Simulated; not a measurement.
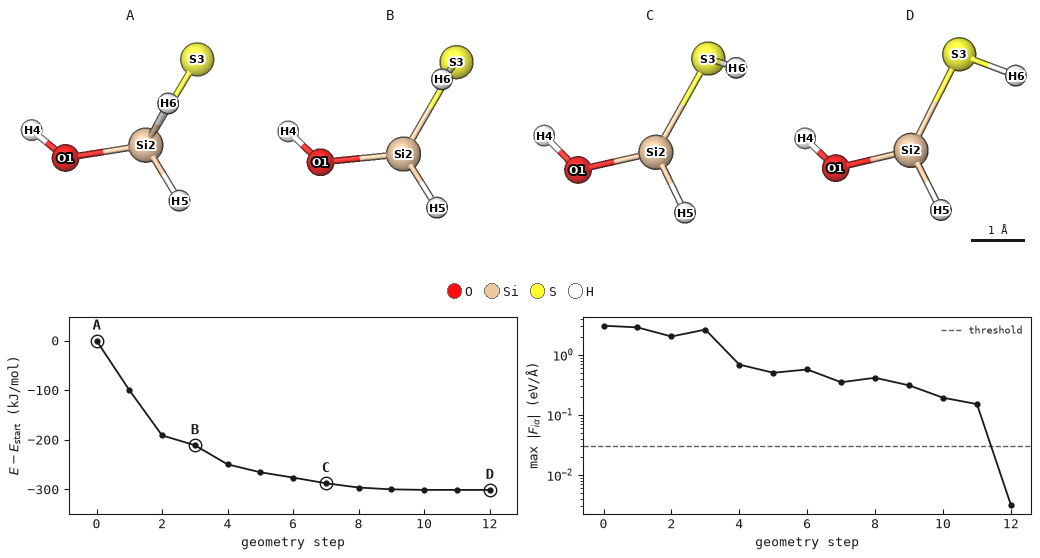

Frames of a relaxation of SiH3SO (charge +1), marked on the history of the run. Style: ball-and-stick. Shown at a tilt.

All numbers below come from RKS PBE-D4/def2-SVP. (force threshold 0.03 eV/Å; at most 250 steps)

**Describe the path.**

Over 12 geometry steps the energy falls by 301.0 kJ/mol. Largest force component: 3.1 eV/Å at the start, 0.0032 eV/Å at the end. H6 moves most after the best rigid fit: 1.46 Å. Largest moves by element: H 1.46 Å, S 0.73 Å, O 0.35 Å, Si 0.34 Å. Near-neighbour distances that change, for instance: Si2–H6 1.420 → 2.510 Å, S3–H6 2.065 → 1.372 Å, O1–Si2 1.571 → 1.608 Å, Si2–S3 2.035 → 2.064 Å. New bonds form, among them: S3–H6 (2.06 → 1.37 Å). Bonds break, among them: Si2–H6 (1.42 → 2.51 Å). From step 0 to 3: H6 moves most (0.57 Å), energy −210.8 kJ/mol. From step 3 to 7: H6 moves most (0.70 Å), energy −76.6 kJ/mol. From step 7 to 12: H6 moves most (0.43 Å), energy −13.5 kJ/mol.

```
step  E − E(0), kJ/mol  largest force component, eV/Å
   0              0.00                         3.0586
   1            -99.72                         2.8690
   2           -191.02                         2.0237
   3           -210.85                         2.6341
   4           -249.44                         0.6894
   5           -265.38                         0.5040
   6           -276.05                         0.5715
   7           -287.50                         0.3506
   8           -296.15                         0.4157
   9           -299.82                         0.3110
  10           -300.89                         0.1936
  11           -300.93                         0.1516
  12           -301.01                         0.0032
```

The run behind this (6 atoms in its input) took 9.5 s of wall time on 2 threads of AMD EPYC 7R13. The command was `dft run in.yaml --threads 2 --pin off --events-out ev --progress --plain --max-ram 4352MiB`. The host was shared, so the time is rough. The program was a development build.
